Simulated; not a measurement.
# Dielectric response of MgF2 (110) films

Wanted: ε of rutile MgF2 (110) by finite fields on slabs, and the band edges against the vacuum where run.

Method: plane-wave DFT, PBE, built-in PAW (set soft_1); PAW set soft_1, in the first sound run; inputs show where later runs differ.

## (1) Set-up

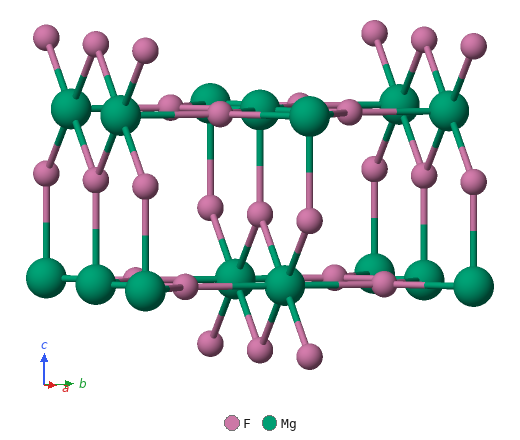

Start, viewed from the side, with the c axis up; fluorine pink, magnesium teal. 2×1×1 cells are drawn. Some periodic images of atoms are drawn too.

The cell holds 12 atoms: 8 F and 4 Mg. Cell: a = 3.052 Å, b = 6.541 Å, c = 23.847 Å, α = 90.0°, β = 90.0°, γ = 90.0°. It derives from MgF2 (rutile MgF2). Vacuum lies along c.

## (2) Relaxing the slab, 12 atoms, units 2

The structure is relaxed first, because levels and dipoles at a surface follow the positions of the outer atoms.

input.yaml

```yaml
crystal:
  lattice:
    - [3.052, 0.0, 0.0]
    - [0.0, 6.54073773, 0.0]
    - [0.0, 0.0, 23.847419527]
  atoms:
    - { symbol: F, position: [0.0, 0.5, 0.3773993236] }
    - { symbol: Mg, position: [0.0, 0.0, 0.4314313891] }
    - { symbol: Mg, position: [0.5, 0.5, 0.4314313891] }
    - { symbol: F, position: [0.5, 0.803, 0.4314313891] }
    - { symbol: F, position: [0.5, 0.197, 0.4314313891] }
    - { symbol: F, position: [0.0, 0.5, 0.4854634545] }
    - { symbol: F, position: [0.0, 0.0, 0.5145365455] }
    - { symbol: Mg, position: [0.0, 0.5, 0.5685686109] }
    - { symbol: Mg, position: [0.5, 0.0, 0.5685686109] }
    - { symbol: F, position: [0.5, 0.303, 0.5685686109] }
    - { symbol: F, position: [0.5, 0.697, 0.5685686109] }
    - { symbol: F, position: [0.0, 0.0, 0.6226006764] }
kpoints:
  mp_grid: { grid: [8, 4, 1] }
hamiltonian:
  xc: pbe
  pseudopotentials: { kind: paw, paw: { folder: soft_1 } }
scf:
  occupations: { method: fixed }
  convergence: { dr2_threshold: 1.0e-09 }
efield:
  axis: 3
  dipole_correction: true
  ramp_position: 0.97
  ramp_width: 0.06
relax:
  f_tol: 0.003
  max_steps: 100
output:
  eigenvalues: true
  write_potential: true
  write_density: true
  volumetric_format: npy
```

Command:

```console
$ dft run input.yaml --threads 4 --pin off --max-ram 8192MiB --backend cpu --events-out ev --progress --plain --runs-dir out
```

Numbers of over 12 decimals in the logs are rounded to 6 here.

The program printed:

```text
Engine: dft, aarch64-unknown-linux-gnu
Pseudopotentials: kind: paw
Pseudopotential: F, paw, valence charge 7, recommended cutoff 420 eV (normal), soft_1/F.paw
Pseudopotential: Mg, paw, valence charge 10, recommended cutoff 420 eV (normal), soft_1/Mg.paw
Functional definition: PBE
  parameter kappa = 0.804
  parameter beta = 0.066725
  exchange = pbe_x(kappa = kappa, mu = beta*pi^2/3)
  correlation = pbe_c(beta = beta)
Crystal: 12 atoms, lattice volume = 476.050 Å³
Basis set: ecut = 420 eV, 9229 PW (Γ), exchange–correlation on 48×90×320 points (8 copies of the dense FFT grid, shifted against one another)
Bands: 60, of which v1, the nominal top of the filled ones, is band 48 counted from 1 (47 counted from 0)
Symmetry: 4 space group operations
k-points: 15 of 32
Non-local potential: F, projectors of the file, l = 0: 2, l = 1: 2, l = 2: 1
Non-local potential: Mg, projectors of the file, l = 0: 3, l = 1: 2, l = 2: 1
PAW form: soft (Blöchl's): semilocal exchange-correlation on the pseudo side does not see the compensation charge
PAW one-centre angular grid: F, 110 points (default); XC on 64 Gauss nodes
PAW one-centre angular grid: Mg, 110 points (default); XC on 64 Gauss nodes
Initial density: superposition of atomic densities (neutral atoms: chi_scale 0, normalization atom)
Initial wavefunctions: pseudopotential atomic-orbital guess
Functional: x = pbe(κ = 0.804, μ = 0.219515), c = pbe(β = 0.066725)
SCF iter   1: F=—  HF=-14186.709645 eV  |F-HF|=—  |Δ(HF+E_count)|=         —  Δρ=6.79e-2  dr2=2.07e1  ethr=3.10e-3  p=0.000 e·Å  D=4.64e-14 V/Å  ΔV_dip=-0.00 eV  dr2_dipole=2.74e-13  V_vac-E_F(+/−)=12.72/12.72 eV  ⟨swp⟩=5.5  Hψ=3062  notcnv=0  defer=147
efield: sawtooth ramp at fractional position 0.9700 (set: `efield.ramp_position`, or a place that a band, a saddle search or an elastic batch's reference lends), width 0.0600; the density the first Hamiltonian is built on has a dipole p = 0.000 e·Å; the dipole correction subtracts the counter field D = 4.64e-14 V/Å, which shifts the + side's vacuum level by -0.00 eV against the − side's; the planar-averaged density in the ramp window peaks in size at 7.6e-6 e/Å³
preconditioner: auto → Resta (q_TF=auto, 2.089 Å⁻¹)  ε∞=1.5  [insulator: Δε(μ)=8.499 eV  Ē_g=19.385 eV  n_scr=64 (ndim 8)  ℏωp=13.6 eV  f_vac=0.673  ε∞_Penn≈1.5  vacuum switching on, ρ_ref=2.7e-2 e/Å³]
SCF iter   2: F=—  HF=-14180.586615 eV  |F-HF|=—  |Δ(HF+E_count)|=    6.12e0  Δρ=3.23e-2  dr2=1.80e0  ethr=3.10e-3  p=0.000 e·Å  D=1.22e-5 V/Å  ΔV_dip=-0.00 eV  dr2_dipole=9.51e-10  V_vac-E_F(+/−)=8.50/8.50 eV  ⟨swp⟩=3.7  Hψ=2006  notcnv=0  defer=148  κ⁻¹=1.0e0(r=1)
SCF iter   3: F=—  HF=-14180.201000 eV  |F-HF|=—  |Δ(HF+E_count)|=   3.86e-1  Δρ=9.34e-3  dr2=3.41e-1  ethr=1.88e-3  p=0.000 e·Å  D=6.53e-6 V/Å  ΔV_dip=-0.00 eV  dr2_dipole=2.96e-11  V_vac-E_F(+/−)=8.85/8.85 eV  ⟨swp⟩=2.0  Hψ=1455  notcnv=0  defer=150
density mixer auto → msr1: gapped (density of states about μ 0.00 of a free-electron gas's, 64 screened modes)
SCF iter   4: F=—  HF=-14180.191562 eV  |F-HF|=—  |Δ(HF+E_count)|=   9.44e-3  Δρ=2.03e-3  dr2=1.30e-2  ethr=3.56e-4  p=0.000 e·Å  D=7.48e-6 V/Å  ΔV_dip=-0.00 eV  dr2_dipole=4.69e-10  V_vac-E_F(+/−)=8.10/8.10 eV  ⟨swp⟩=3.0  Hψ=1209  notcnv=0  defer=150
SCF iter   5: F=—  HF=-14180.189969 eV  |F-HF|=—  |Δ(HF+E_count)|=   1.59e-3  Δρ=7.06e-4  dr2=1.15e-3  ethr=1.35e-5  p=0.000 e·Å  D=2.53e-6 V/Å  ΔV_dip=-0.00 eV  dr2_dipole=1.24e-11  V_vac-E_F(+/−)=8.19/8.19 eV  ⟨swp⟩=2.0  Hψ=1455  notcnv=0  defer=150
SCF iter   6: F=—  HF=-14180.190605 eV  |F-HF|=—  |Δ(HF+E_count)|=   6.35e-4  Δρ=2.05e-4  dr2=1.18e-4  ethr=1.20e-6  p=0.000 e·Å  D=2.73e-7 V/Å  ΔV_dip=-0.00 eV  dr2_dipole=6.94e-12  V_vac-E_F(+/−)=8.22/8.22 eV  ⟨swp⟩=3.0  Hψ=1210  notcnv=0  defer=150
SCF iter   7: F=—  HF=-14180.190645 eV  |F-HF|=—  |Δ(HF+E_count)|=   4.04e-5  Δρ=6.26e-5  dr2=9.36e-6  ethr=1.23e-7  p=-0.000 e·Å  D=-1.13e-6 V/Å  ΔV_dip=0.00 eV  dr2_dipole=2.15e-11  V_vac-E_F(+/−)=8.21/8.21 eV  ⟨swp⟩=2.0  Hψ=1275  notcnv=0  defer=150
SCF iter   8: F=—  HF=-14180.190644 eV  |F-HF|=—  |Δ(HF+E_count)|=   7.88e-7  Δρ=1.96e-5  dr2=1.06e-6  ethr=9.75e-9  p=0.000 e·Å  D=1.83e-7 V/Å  ΔV_dip=-0.00 eV  dr2_dipole=1.78e-12  V_vac-E_F(+/−)=8.21/8.21 eV  ⟨swp⟩=2.0  Hψ=1267  notcnv=0  defer=147
SCF iter   9: F=—  HF=-14180.190646 eV  |F-HF|=—  |Δ(HF+E_count)|=   2.03e-6  Δρ=3.46e-6  dr2=2.40e-8  ethr=1.11e-9  p=-0.000 e·Å  D=-1.39e-7 V/Å  ΔV_dip=0.00 eV  dr2_dipole=4.71e-14  V_vac-E_F(+/−)=8.21/8.21 eV  ⟨swp⟩=2.0  Hψ=1267  notcnv=0  defer=132
SCF iter  10: F=—  HF=-14180.190646 eV  |F-HF|=—  |Δ(HF+E_count)|=   4.08e-8  Δρ=7.21e-7  dr2=1.38e-9  ethr=2.50e-11  p=0.000 e·Å  D=5.18e-9 V/Å  ΔV_dip=-0.00 eV  dr2_dipole=8.33e-14  V_vac-E_F(+/−)=8.21/8.21 eV  ⟨swp⟩=2.2  Hψ=1576  notcnv=0  defer=133
iter 11 did not close the SCF: its close was put off until two iterations running show no level that it waits for move by more than its bar (scf_convergence_deferred on its scf_iter line)
SCF iter  11: F=-14180.190646 eV  HF=-14180.190646 eV  |F-HF|=2.71e-10  |Δ(HF+E_count)|=   1.42e-9  Δρ=3.76e-7  dr2=4.01e-10  ethr=1.04e-12  p=-0.000 e·Å  D=-1.60e-7 V/Å  ΔV_dip=0.00 eV  dr2_dipole=8.44e-13  V_vac-E_F(+/−)=8.21/8.21 eV  ⟨swp⟩=24.1  Hψ=7624  notcnv=0
iter 12 did not close the SCF: its close was put off until two iterations running show no level that it waits for move by more than its bar (scf_convergence_deferred on its scf_iter line)
SCF iter  12: F=-14180.190646 eV  HF=-14180.190646 eV  |F-HF|=1.02e-10  |Δ(HF+E_count)|=  4.91e-11  Δρ=6.56e-8  dr2=1.18e-11  ethr=1.00e-12  p=0.000 e·Å  D=5.19e-8 V/Å  ΔV_dip=-0.00 eV  dr2_dipole=2.98e-14  V_vac-E_F(+/−)=8.21/8.21 eV  ⟨swp⟩=6.9  Hψ=5019  notcnv=0
SCF iter  13: F=-14180.190646 eV  HF=-14180.190646 eV  |F-HF|=1.27e-11  |Δ(HF+E_count)|=  4.00e-11  Δρ=1.45e-8  dr2=6.02e-13  ethr=1.00e-12  p=0.000 e·Å  D=6.16e-9 V/Å  ΔV_dip=-0.00 eV  dr2_dipole=2.67e-16  V_vac-E_F(+/−)=8.21/8.21 eV  ⟨swp⟩=6.3  Hψ=4225  notcnv=0
SCF 1 converged in 13 iterations: F = -14180.190646 eV  dr2 = 6.02e-13
  greatest PAW one-centre occupation: 1.000 electrons in one spin orbital (limit 2), on the Mg atom at site 8 (counted from 0), in its partial waves of l = 0
relax step   1: F+E_penalty+E_count = -14180.19064646 eV  Δ(F+E_penalty+E_count) = +0.000e0 eV  max|allowed force component| = 1.482e0 eV/Å  Δτ_max = 0.0000 Å  (13 SCF iters, accepted)
Initial density: handed on by an earlier stage of this run
Initial wavefunctions: those handed on with the density
[...]
relax step   5: F+E_penalty+E_count = -14180.87906522 eV  Δ(F+E_penalty+E_count) = -5.646e-4 eV  max|allowed force component| = 2.302e-2 eV/Å  Δτ_max = 0.0102 Å  (8 SCF iters, accepted)
[...]
relax step   6: F+E_penalty+E_count = -14180.87910849 eV  Δ(F+E_penalty+E_count) = -4.327e-5 eV  max|allowed force component| = 7.671e-3 eV/Å  Δτ_max = 0.0017 Å  (8 SCF iters, accepted)
SCF iter   1: F=—  HF=-14180.879121 eV  |F-HF|=—  |Δ(HF+E_count)|=         —  Δρ=2.82e-5  dr2=7.59e-6  ethr=8.93e-8  p=0.000 e·Å  D=8.17e-10 V/Å  ΔV_dip=-0.00 eV  dr2_dipole=3.77e-14  V_vac-E_F(+/−)=9.19/9.19 eV  ⟨swp⟩=2.0  Hψ=1575  notcnv=0  defer=146
efield: sawtooth ramp at fractional position 0.9700 (set: `efield.ramp_position`, or a place that a band, a saddle search or an elastic batch's reference lends), width 0.0600; the density the first Hamiltonian is built on has a dipole p = 0.000 e·Å; the dipole correction subtracts the counter field D = 8.17e-10 V/Å, which shifts the + side's vacuum level by -0.00 eV against the − side's; the planar-averaged density in the ramp window peaks in size at 2.9e-6 e/Å³
preconditioner: auto → Resta (q_TF=auto, 2.089 Å⁻¹)  ε∞=1.6  [insulator: Δε(μ)=6.069 eV  Ē_g=17.124 eV  n_scr=64 (ndim 8)  ℏωp=13.6 eV  f_vac=0.693  ε∞_Penn≈1.6  vacuum switching on, ρ_ref=2.1e-2 e/Å³]
SCF iter   2: F=—  HF=-14180.879115 eV  |F-HF|=—  |Δ(HF+E_count)|=   5.78e-6  Δρ=1.47e-5  dr2=1.28e-6  ethr=7.91e-9  p=-0.000 e·Å  D=-4.01e-8 V/Å  ΔV_dip=0.00 eV  dr2_dipole=4.82e-15  V_vac-E_F(+/−)=9.19/9.19 eV  ⟨swp⟩=2.0  Hψ=1293  notcnv=0  defer=99  κ⁻¹=1.0e0(r=1)
density mixer auto → broyden: gapped, where msr1 would fit the directions that read negative (density of states about μ 0.00 of a free-electron gas's, 64 screened modes)
SCF iter   3: F=—  HF=-14180.879115 eV  |F-HF|=—  |Δ(HF+E_count)|=   2.63e-7  Δρ=5.60e-6  dr2=9.64e-8  ethr=1.33e-9  p=-0.000 e·Å  D=-6.13e-8 V/Å  ΔV_dip=0.00 eV  dr2_dipole=1.80e-15  V_vac-E_F(+/−)=9.19/9.19 eV  ⟨swp⟩=2.0  Hψ=1169  notcnv=0  defer=99  κ⁻¹=1.2e-1(r=2)
SCF iter   4: F=—  HF=-14180.879115 eV  |F-HF|=—  |Δ(HF+E_count)|=   1.94e-8  Δρ=2.65e-6  dr2=1.81e-8  ethr=1.00e-10  p=-0.000 e·Å  D=-7.34e-8 V/Å  ΔV_dip=0.00 eV  dr2_dipole=4.09e-16  V_vac-E_F(+/−)=9.19/9.19 eV  ⟨swp⟩=2.0  Hψ=1258  notcnv=0  defer=99  κ⁻¹=5.8e-3(r=3)
iter 5 did not close the SCF: its close was put off until two iterations running show no level that it waits for move by more than its bar (scf_convergence_deferred on its scf_iter line)
SCF iter   5: F=-14180.879115 eV  HF=-14180.879115 eV  |F-HF|=3.11e-10  |Δ(HF+E_count)|=   9.55e-9  Δρ=4.52e-7  dr2=3.30e-10  ethr=1.04e-12  p=-0.000 e·Å  D=-6.59e-8 V/Å  ΔV_dip=0.00 eV  dr2_dipole=2.30e-14  V_vac-E_F(+/−)=9.19/9.19 eV  ⟨swp⟩=12.1  Hψ=6404  notcnv=0  κ⁻¹=1.6e-4(r=4)
iter 6 did not close the SCF: its close was put off until two iterations running show no level that it waits for move by more than its bar (scf_convergence_deferred on its scf_iter line)
SCF iter   6: F=-14180.879115 eV  HF=-14180.879115 eV  |F-HF|=4.73e-11  |Δ(HF+E_count)|=  1.60e-10  Δρ=1.51e-7  dr2=4.61e-11  ethr=1.00e-12  p=-0.000 e·Å  D=-1.53e-8 V/Å  ΔV_dip=0.00 eV  dr2_dipole=1.08e-15  V_vac-E_F(+/−)=9.19/9.19 eV  ⟨swp⟩=6.9  Hψ=5275  notcnv=0  κ⁻¹=3.5e-5(r=5)
SCF iter   7: F=-14180.879115 eV  HF=-14180.879115 eV  |F-HF|=3.64e-11  |Δ(HF+E_count)|=  1.47e-10  Δρ=4.50e-8  dr2=4.78e-12  ethr=1.00e-12  p=0.000 e·Å  D=1.90e-9 V/Å  ΔV_dip=-0.00 eV  dr2_dipole=5.50e-17  V_vac-E_F(+/−)=9.19/9.19 eV  ⟨swp⟩=6.0  Hψ=4396  notcnv=0
SCF 7 converged in 7 iterations: F = -14180.879115 eV  dr2 = 4.78e-12
relax step   7: F+E_penalty+E_count = -14180.87911514 eV  Δ(F+E_penalty+E_count) = -6.647e-6 eV  max|allowed force component| = 4.367e-4 eV/Å  Δτ_max = 0.0008 Å  (7 SCF iters, accepted)
WARN: The output density's exchange-correlation potential varies sharply where the density is thin. Do not read a vacuum level from v_tot or v_xc, or from such a field of the output density. On a cell that repeats whose density bears no net charge and no dipole along the vacuum's axis use v_es (v_loc + v_h of the components); under efield.dipole_correction with no amplitude use v_es + v_field, which holds any externa [...]
SCF converged after 7 iterations
Stability not checked: this state was not tested for a lower state beside it, because the mixer in use, unlike msr1, does not test its closes by its own steps (another_mixer; see scf.mixing.algorithm and scf.lower_state_search)
Free energy (F): -14180.879115 eV
Harris-Foulkes:  -14180.879115 eV  (|F-HF|=3.64e-11)
Internal energy: -14180.879115 eV  (E = F + TS)
E sigma→0 (E₀):  -14180.879115 eV
Fermi energy:    -5.779631 eV
Dipole field:    D = -0.000000 V/Å  (p = -0.000000 e·Å, saw-weighted, corrected)
Work function:   Φ+ = 9.1870 eV   Φ− = 9.1870 eV
Levels:          The Fermi level and band energies are counted from a zero that moves with the ramp; work functions are not
--- Per-component energies (eV) ---
  E_band       = -2464.528503
  E_kinetic    = 1875.462330
  E_local      = -97980.547370  (includes V_loc(G=0)·N_el)
  E_nonlocal   = 1476.150620
  E_hartree    = 46929.020311
  E_xc         = -727.981203
  E_vxc        = -934.229735  (∫ρ·V_xc dr)
  E_paw        = -2845.861918  (= ΣΔE_a)
  E_vpaw       = -759.409572  (= ΣTr[D̂ρ^β])
  E_aug_tail   = 0.004743  (compensation charges beyond the density's cutoff)
  E_efield     = 0.000000  (sawtooth field / dipole correction)
  E_vefield    = 0.000000  (∫n·V_field dr)
  E_ewald      = 37092.873373
  E_smearing   = -0.000000  (= −TS)
  E_closure    = -0.000000  (closes the sum)
  Σ components = -14180.879115   (vs F -14180.879115, Δ=0.00e0)
--- Forces (eV/Å), atoms counted from 1 ---
  atom   1  F     -0.00000000    -0.00000000     0.00007920
  atom   2  Mg     0.00000000     0.00000000    -0.00008813
  atom   3  Mg     0.00000000    -0.00000000    -0.00002832
  atom   4  F     -0.00000000     0.00021342    -0.00007161
  atom   5  F      0.00000000    -0.00021342    -0.00007161
  atom   6  F      0.00000000    -0.00000000    -0.00043665
  atom   7  F     -0.00000000     0.00000000     0.00043670
  atom   8  Mg    -0.00000000    -0.00000000     0.00008811
  atom   9  Mg    -0.00000000    -0.00000000     0.00002829
  atom  10  F     -0.00000000     0.00021340     0.00007164
  atom  11  F      0.00000000    -0.00021340     0.00007164
  atom  12  F      0.00000000     0.00000000    -0.00007921
  max |Σ_I F_I| component: 4.16e-8 eV/Å
--- Band table (eV; the first three rows and the last of 15) ---
  k-point 0: bands = [... 44 lower, -6.1865, -6.1074, -5.8606, -5.8319, 0.2870, 1.2508, 2.7715, 3.4939, ... 8 higher]
  k-point 1: bands = [... 44 lower, -6.1692, -6.1080, -5.8893, -5.8668, 0.6180, 1.4400, 2.9007, 3.0424, ... 8 higher]
  k-point 2: bands = [... 44 lower, -6.1286, -6.1286, -5.9103, -5.9103, 1.3729, 1.3729, 2.5711, 2.5711, ... 8 higher]
  k-point 14: bands = [... 44 lower, -5.9827, -5.9827, -5.7986, -5.7986, 4.4670, 4.4670, 5.4669, 5.4669, ... 8 higher]
--- Relaxed structure (7 steps of the walk, 7 accepted, 0 SCFs on fresh bases) ---
  F+E_penalty+E_count = -14180.87911514 eV   max|allowed force component| = 4.367e-4 eV/Å
  atoms:
    - { symbol: F, position: [3.623189001339122e-18, 0.5, 0.369046] }
    - { symbol: Mg, position: [-3.921394024604789e-18, 0, 0.440472] }
    - { symbol: Mg, position: [0.500000, 0.5, 0.416385] }
    - { symbol: F, position: [0.500000, 0.810888, 0.426753] }
    - { symbol: F, position: [0.500000, 0.189112, 0.426753] }
    - { symbol: F, position: [2.9460984280132354e-18, 0.5, 0.478671] }
    - { symbol: F, position: [-2.9460984433517975e-18, 0, 0.521329] }
    - { symbol: Mg, position: [3.921394018114086e-18, 0.5, 0.559528] }
    - { symbol: Mg, position: [0.500000, 0, 0.583615] }
    - { symbol: F, position: [0.500000, 0.310888, 0.573247] }
    - { symbol: F, position: [0.500000, 0.689112, 0.573247] }
    - { symbol: F, position: [-3.623188965216906e-18, 0, 0.630954] }
```

The job ended after 99 s (4 threads of Arm Neoverse V1, shared host; peak memory 1.1 GiB; 6.5 min of CPU time).

Relaxation path:

| step | energy less that of the first step (eV) | largest force component (eV/Å) |
| --- | --- | --- |
| 1 | 0.0000 | 1.4823 |
| 2 | -0.3406 | 1.4012 |
| 3 | -0.6657 | 0.2255 |
| 4 | -0.6879 | 0.0298 |
| 5 | -0.6884 | 0.0230 |
| 6 | -0.6885 | 0.0077 |
| 7 | -0.6885 | 0.0004 |

The run keeps the 4 symmetry operations that it works with, so distortions that break them were not tested.

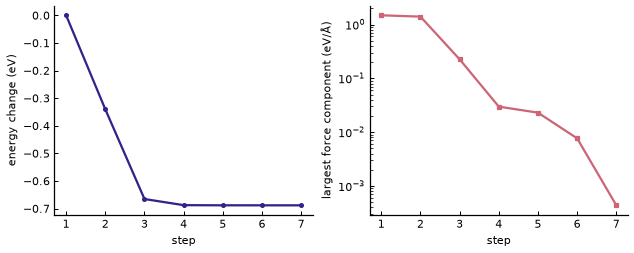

Energy and largest force along the relaxation.

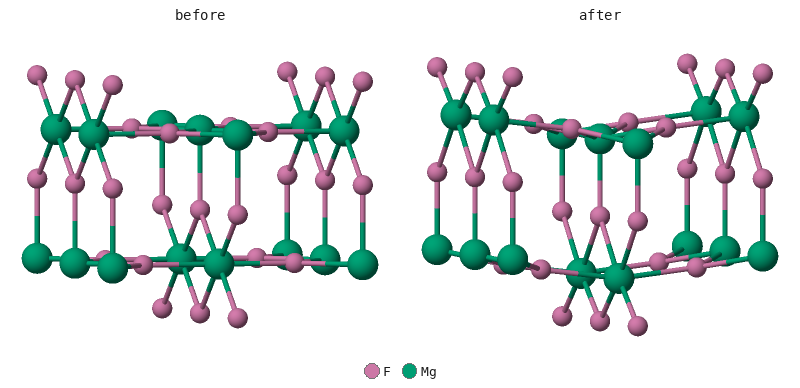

Before and after, at one scale.

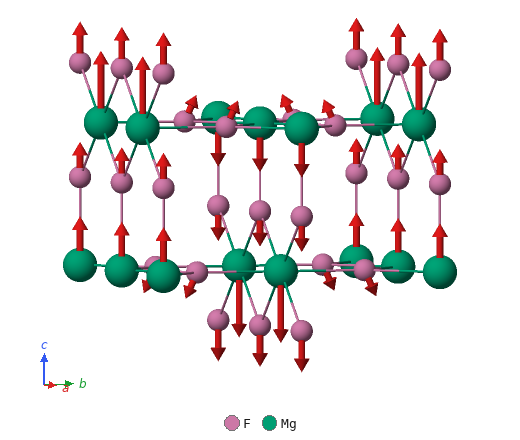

Displacements in the relaxation, exaggerated; the longest in the cell stands for 0.36 Å. 2×1×1 cells are drawn. Some periodic images of atoms are drawn too.

The atoms that moved most (Å):

| atom | dx | dy | dz | length |
| --- | --- | --- | --- | --- |
| Mg3 | 0.000 | 0.000 | -0.359 | 0.359 |
| Mg9 | 0.000 | 0.000 | 0.359 | 0.359 |
| Mg2 | 0.000 | 0.000 | 0.216 | 0.216 |
| Mg8 | 0.000 | 0.000 | -0.216 | 0.216 |
| F1 | 0.000 | 0.000 | -0.199 | 0.199 |
| F12 | 0.000 | 0.000 | 0.199 | 0.199 |
| F7 | 0.000 | 0.000 | 0.162 | 0.162 |
| F6 | 0.000 | 0.000 | -0.162 | 0.162 |

Numbers from this step:

```
gap on the k-mesh             : 6.067 eV
dipole along the normal       : -1.20e-8 e·Å
ionisation energy, upper face : 9.187 eV
electron affinity, upper face : 3.120 eV
```

Running mean over 3.27 Å of the planar mean; the ramp of the sawtooth is left out. Table of electron's electrostatic potential energy less the highest filled level by z:

| z (Å) | electron's electrostatic potential energy less the highest filled level (eV) |
| --- | --- |
| 3 | 9.19 |
| 4 | 9.19 |
| 5 | 9.19 |
| 6 | 9.18 |
| 7 | 8.74 |
| 8 | 6.85 |
| 9 | 1.66 |
| 10 | -0.729 |
| 11 | -0.941 |
| 12 | -0.437 |
| 13 | -0.906 |
| 14 | -0.547 |
| 15 | 2.39 |
| 16 | 7.29 |
| 17 | 8.92 |
| 18 | 9.18 |
| 19 | 9.19 |
| 20 | 9.19 |

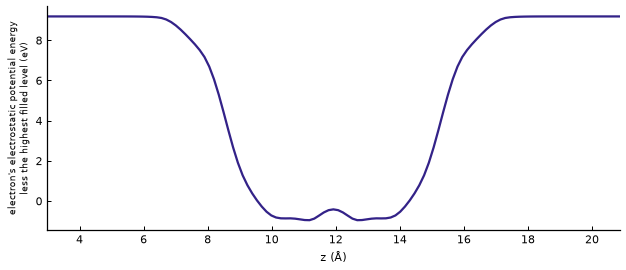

Electron's electrostatic potential energy less the highest filled level against z.

The relaxation took 7 steps and lowered the energy by 0.69 eV; the largest force on the free atoms ends at 4.4e-4 eV/Å.

The gap is 6.07 eV, with the valence edge 9.19 eV and the conduction edge 3.12 eV under the upper vacuum level.

(Part 1 of 5 ends here.)

[Logs are printed without paths, hosts, clocks, repeated set-up lines and the standing remarks that a program may print on its own settings, such as how far it seeks lower states.]

[Hosts, paths, dates, database ids (printed as entryN), source tags and the programs' standing remarks are cut or masked in the printed files.]

[Maps of the electrostatic potential energy from the program leave out the sawtooth potential of an applied field or a dipole correction, so their vacuum need not be flat; planar profiles and work functions include it.]
